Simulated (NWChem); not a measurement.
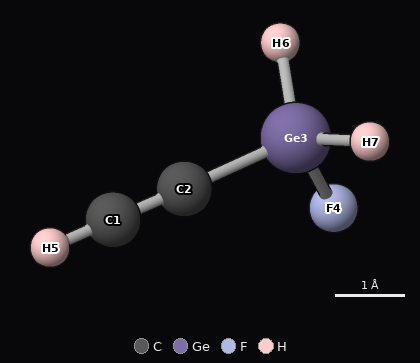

Figure 1. The input geometry (ball-and-stick view, seen at a tilt; atoms are numbered from 1 in the order of the input). Sticks mark near contacts. Bond lengths as drawn: C–C 1.20 Å, C–Ge 1.89 Å, C–H 1.07 Å, F–Ge 1.74 Å and Ge–H 1.53 Å.

C2H3FGe: energy and gradient calculation

System: C2H3FGe, SMILES C#[C][GeH2][F].
Method: M06-2X/def2-TZVP, RKS (NWChem 7.3.0).

The geometry comes from this level: PBE0-D4/def2-TZVP.

## Input
```python
from ase.io import read
from ase.calculators.nwchem import NWChem

system = read('sp.xyz')

calc = NWChem(
    label='sp',
    theory='dft',
    memory='2200 mb',
    basis='def2-TZVP',
    basispar='spherical bse',
    dft={'xc': 'm06-2x', 'mult': '1', 'grid': 'fine', 'convergence': 'energy 1e-08', 'iterations': '100', 'mulliken': None},
)
system.calc = calc

forces = system.get_forces()
print("Total energy (eV):", round(system.get_potential_energy(), 6))
print("forces (eV/A):")
for s, f in zip(system.symbols, forces):
    print(f"{s:2s} {f[0]:10.5f} {f[1]:10.5f} {f[2]:10.5f}")
print("dipole (e A):", system.get_dipole_moment().round(4))
```

## File sp.xyz
```
7
C2H3FGe
C      1.589600    -1.011400     0.749400
C      0.653200    -0.399300     0.302800
Ge    -0.795200     0.603200    -0.384600
F     -1.928600    -0.538300    -1.040400
H      2.414700    -1.560800     1.142300
H     -1.525800     1.349500     0.733200
H     -0.346600     1.489200    -1.548300
```

## File sp.nwi
```
title "sp"

permanent_dir sp

scratch_dir sp

start sp

geometry units angstrom nocenter noautosym noautoz
  C  1.5895999999999999e+00 -1.0114000000000001e+00 7.4939999999999996e-01
  C  6.5320000000000000e-01 -3.9929999999999999e-01 3.0280000000000001e-01
  Ge -7.9520000000000002e-01 6.0319999999999996e-01 -3.8460000000000000e-01
  F  -1.9286000000000001e+00 -5.3830000000000000e-01 -1.0404000000000000e+00
  H  2.4146999999999998e+00 -1.5608000000000000e+00 1.1423000000000001e+00
  H  -1.5258000000000000e+00 1.3494999999999999e+00 7.3319999999999996e-01
  H  -3.4660000000000002e-01 1.4892000000000001e+00 -1.5483000000000000e+00
end

memory 2200 mb

basis spherical bse noprint
   * library def2-TZVP
end

dft
  xc m06-2x
  mult 1
  grid fine
  convergence energy 1e-08
  iterations 100
  mulliken
end

task dft gradient
```

Hardware: 1 thread of Intel Xeon @ 2.50GHz (Skylake/Cascade Lake), 16 GiB of memory available, shared host.

Launch command:
```bash
export ASE_NWCHEM_COMMAND="nwchem PREFIX.nwi > PREFIX.nwo"
python run.py
```

## Log
```
Total energy (eV): -61357.331581
forces (eV/A):
C    -0.20044    0.12737   -0.09580
C     0.48553   -0.32848    0.23063
Ge   -0.24955    0.07970   -0.12526
F    -0.00211   -0.01111   -0.00159
H    -0.02036    0.01532   -0.00956
H    -0.04160    0.05482    0.06813
H     0.02854    0.06237   -0.06649
dipole (e A): [0.3605 0.2613 0.2024]
```

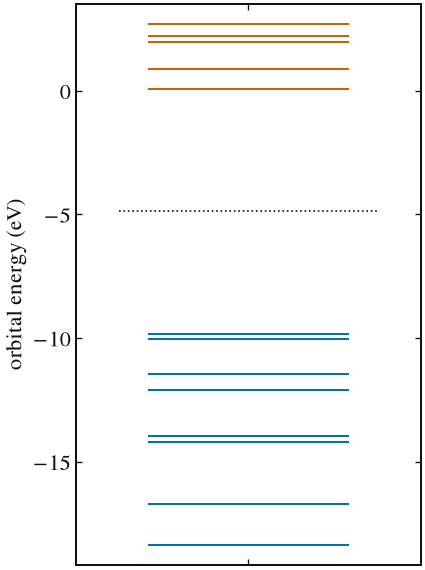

Figure 2. Orbital energies near the frontier; the dotted line parts filled from empty levels, and levels within 0.02 eV of each other stand side by side. Highest filled −9.83 eV, lowest empty 0.09 eV, 9.92 eV apart.

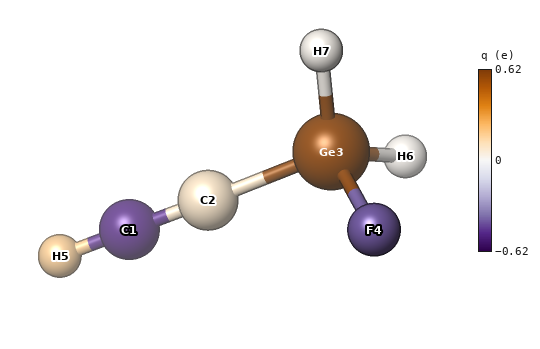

Figure 3. Mulliken charges, as the colour of each atom (ball-and-stick view, seen at a tilt; atoms are numbered from 1 in the order of the input). By element: C −0.51 to +0.10, Ge +0.59, F −0.41 and H +0.02 to +0.20 e.

## Key numbers

```csv
quantity,value
outcome,converged
total energy,−2254.840364 hartree
basis functions,159
largest force,0.630 eV/Å
HOMO,−9.83 eV
LUMO,0.09 eV
dipole moment,2.35 D
wall time,3.1 min
peak memory,0.14 GiB
```
